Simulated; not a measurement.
# Ionic liquid MMIM+ methanesulfonate with water at 350 K: density of states

Ionic liquid MMIM+ methanesulfonate with water at 350 K. The cell, 132 atoms, is a snapshot of molecular dynamics with a classical force field. Calculated with the PBE functional (a plane-wave cutoff of 420 eV and the Γ point alone). The curves show what each element contributes.

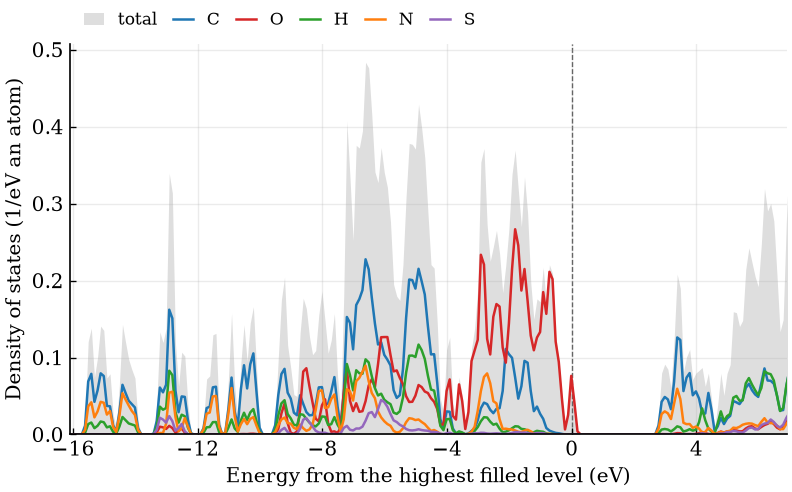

The gap between the highest filled and the lowest empty level is 2.9 eV. Only the Γ point was run; other k-points may narrow this a little. The uppermost 1.5 eV of filled states are mostly O p (about 85 %), then C p (15 %). In the first eV above the gap, C p has the largest share (about 60 %). The coloured curves come from projections on atomic orbitals, which miss part of the empty states. PBE as a rule gives too small a gap. Another cell of the same composition would give somewhat different levels, above all at the edges of the gap, where single levels can stand apart from the rest.

Measured cost: 7.3 s on 8 threads of Intel Xeon Platinum 8488C (Sapphire Rapids), shared host (SCF and DOS, PBE+D4, H68C30S5N10O19, 132 atoms, k-mesh 1×1×1, cutoff 420 eV).
